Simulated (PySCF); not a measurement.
**HF: geometry relaxation**

HF, computed with RKS PBE0-D4/def2-TZVP, density fitting (PySCF 2.14.0).

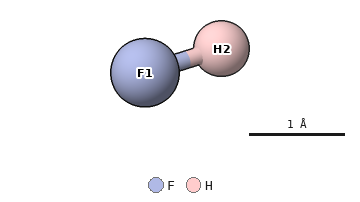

**Figure 1.** The structure as given in the input (ball-and-stick view, seen at a tilt; atoms are numbered from 1 in the order of the input). Bond lengths as drawn: F–H 0.93 Å.

Input
```python
import json, numpy as np
from pyscf import gto, scf, dft, mp, cc
EV, BOHR = 27.211386245988, 0.529177210903
mol = gto.M(atom="""
F 1.381839 -1.822176 -0.932990
H 0.776770 -1.169773 -0.669546
""", basis="def2-tzvp", charge=0, spin=0, max_memory=8670, verbose=0)
def mean_field(mol, dm=None):
    mf = dft.RKS(mol, xc="pbe0").density_fit()
    mf.conv_tol = 1e-9; mf.grids.level = 4
    mf.kernel(dm0=dm)
    if not mf.converged: mf = mf.newton().run(mf.mo_coeff, mf.mo_occ)
    assert mf.converged
    return mf
def d4(mol):
    from pyscf.dispersion.dftd4 import DFTD4Dispersion
    real = gto.M(atom=[(mol.atom_pure_symbol(i), mol.atom_coord(i)) for i in range(2)], unit='B', charge=mol.charge, spin=None, basis='def2-svp', verbose=0)
    r = DFTD4Dispersion(real, xc="pbe0", atm=True).get_dispersion(grad=True); return r["energy"], r["gradient"]
def energy_and_gradient(mol, dm=None):
    mf = mean_field(mol, dm); e, g = d4(mol)
    return mf, (mf.e_tot + e) * EV, (mf.nuc_grad_method().kernel()[:2] + g) * EV / BOHR
out = {}
# rational-function steps on a BFGS-updated Hessian; the first Hessian (eV/A^2) comes from GFN2-xTB
H = np.load("h0.npy"); x = mol.atom_coords(unit="A").ravel(); dm = old = None; trust = 0.2; steps = []
for it in range(90):
    mol.set_geom_(x.reshape(-1, 3), unit="A"); mf, e, g = energy_and_gradient(mol, dm); g = g.ravel(); dm = mf.make_rdm1()
    print(f"relax step {it + 1}: E = {e:.6f} eV, largest force component {abs(g).max():.4f} eV/A", flush=True); steps.append([e, x.reshape(-1, 3).tolist(), (-g).reshape(-1, 3).tolist()])
    if abs(g).max() < 0.008: out['converged'] = True; break
    if old is not None:
        s, z = x - old[0], g - old[1]
        if s @ z > 1e-8: H = H + np.outer(z, z) / (s @ z) - np.outer(H @ s, H @ s) / (s @ H @ s)
        trust = max(0.03, trust / 2) if e > old[2] + 1e-4 else min(0.35, trust * 1.3)
    w, V = np.linalg.eigh(H); w = np.maximum(abs(w), 0.08); f = V.T @ g; M = np.diag(np.append(w, 0.0)); M[-1, :-1] = M[:-1, -1] = f
    dx = V @ (-f / (w - np.linalg.eigvalsh(M)[0])); big = np.linalg.norm(dx.reshape(-1, 3), axis=1).max(); dx *= min(1, trust / big)
    old = (x, g, e); x = x + dx
out.update(energy=e, forces=steps[-1][2], positions=steps[-1][1], steps=steps)
out['s2'] = mf.spin_square()[0]; out['nelec'] = mol.nelec
print(f"Total energy {out['energy']:.6f} eV, <S^2> {out['s2']:.4f}")
json.dump(out, open("out.json", "w"), default=float)
```

Run on 4 threads of Arm Neoverse V2, 23 GiB of memory available, shared host.

Command:
```bash
OMP_NUM_THREADS=4 python run.py
```

The program's output
```
relax step 1: E = -2731.801983 eV, largest force component 0.3295 eV/A
relax step 2: E = -2731.803827 eV, largest force component 0.0461 eV/A
relax step 3: E = -2731.803862 eV, largest force component 0.0014 eV/A
```

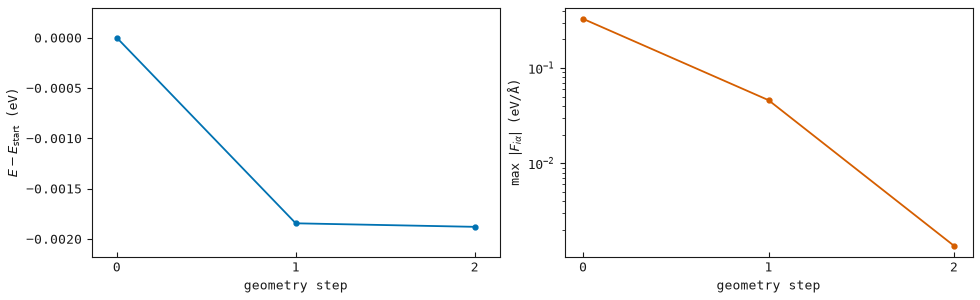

**Figure 2.** Progress of the relaxation, step by step (the first geometry is step 0 here and step 1 in the log). No atom moves by more than 0.005 Å after the best rigid fit. Among the contacts that change: F1–H2 0.928 → 0.920 Å. The energy falls by 0.002 eV in 2 geometry steps. Largest force component: 0.33 eV/Å at the start, 0.0014 eV/Å at the end. (Atoms are counted from 1 in the order of the input.)

```
Total energy -2731.803862 eV, <S^2> 0.0000
```

Trajectory as extended XYZ (Å, eV, eV/Å), 3 frames, from step=1 to step=3
```
2
Properties=species:S:1:pos:R:3:forces:R:3 step=1 energy=-2731.80198
F     1.3818   -1.8222   -0.9330   -0.3055   0.3293   0.1331
H     0.7768   -1.1698   -0.6695    0.3056  -0.3295  -0.1330
2
Properties=species:S:1:pos:R:3:forces:R:3 step=2 energy=-2731.80383
F     1.3795   -1.8198   -0.9312    0.0427  -0.0461  -0.0185
H     0.7803   -1.1736   -0.6705   -0.0426   0.0460   0.0186
2
Properties=species:S:1:pos:R:3:forces:R:3 step=3 energy=-2731.80386
F     1.3803   -1.8208   -0.9308   -0.0012   0.0013   0.0006
H     0.7803   -1.1738   -0.6701    0.0013  -0.0014  -0.0005
```

Results in brief

```json
{"quantity": "outcome", "value": "converged"}
{"quantity": "total energy", "value": "−2731.8039 eV"}
{"quantity": "largest force (length of the vector) at the end", "value": "0.002 eV/Å"}
{"quantity": "wall time", "value": "1.6 s (CPU time 3.3 s)"}
{"quantity": "peak memory", "value": "0.32 GiB"}
```
